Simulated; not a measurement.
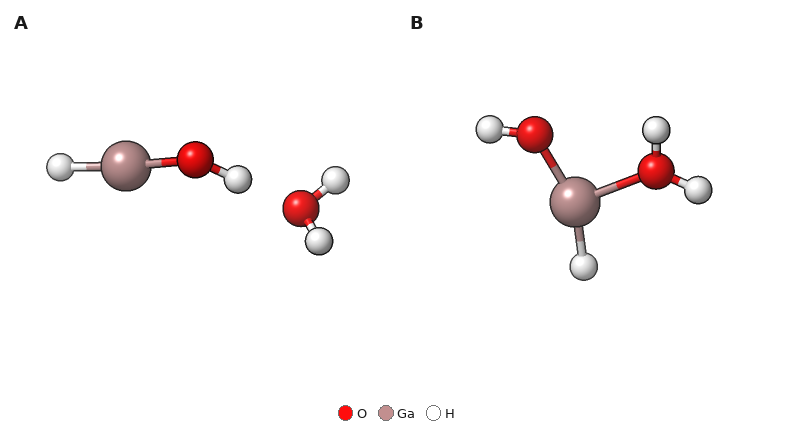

2 stationary structures of one formula. Charge +1, singlet. Geometries: PBE0-D4/def2-TZVP. Electronic energies: RHF-CCSD(T) (frozen core)/def2-TZVPP, without zero-point energy. No frequency run is at hand to confirm each as a minimum. Each is one conformer, not always the lowest.

Question: Which structure is the most stable?

Answer: B is lowest (Cs); A lies 1.071 eV above it (Cs).

Give E(B) − E(A) in eV at these levels too: PBE0-D4/def2-TZVP; ωB97M-V/def2-TZVPP; r2SCAN-D4/def2-TZVPP; PBE0-D4/def2-TZVPP; RHF-CCSD(T) (frozen core)/def2-TZVPP; B3LYP-D4/def2-TZVPP; PBE-D4/def2-TZVPP.

| level | E(B) − E(A) (eV) |
| --- | --- |
| PBE0-D4/def2-TZVP | −0.996 |
| ωB97M-V/def2-TZVPP | −1.058 |
| r2SCAN-D4/def2-TZVPP | −1.048 |
| PBE0-D4/def2-TZVPP | −0.997 |
| RHF-CCSD(T) (frozen core)/def2-TZVPP | −1.071 |
| B3LYP-D4/def2-TZVPP | −0.946 |
| PBE-D4/def2-TZVPP | −0.844 |

Timing: 14 timed runs behind this (inputs of 7 atoms) took 1.3 to 32 s of wall time each (median 2.3 s), on 2 threads of AMD EPYC 7R43. The hosts were shared with other jobs. The program was a development build.
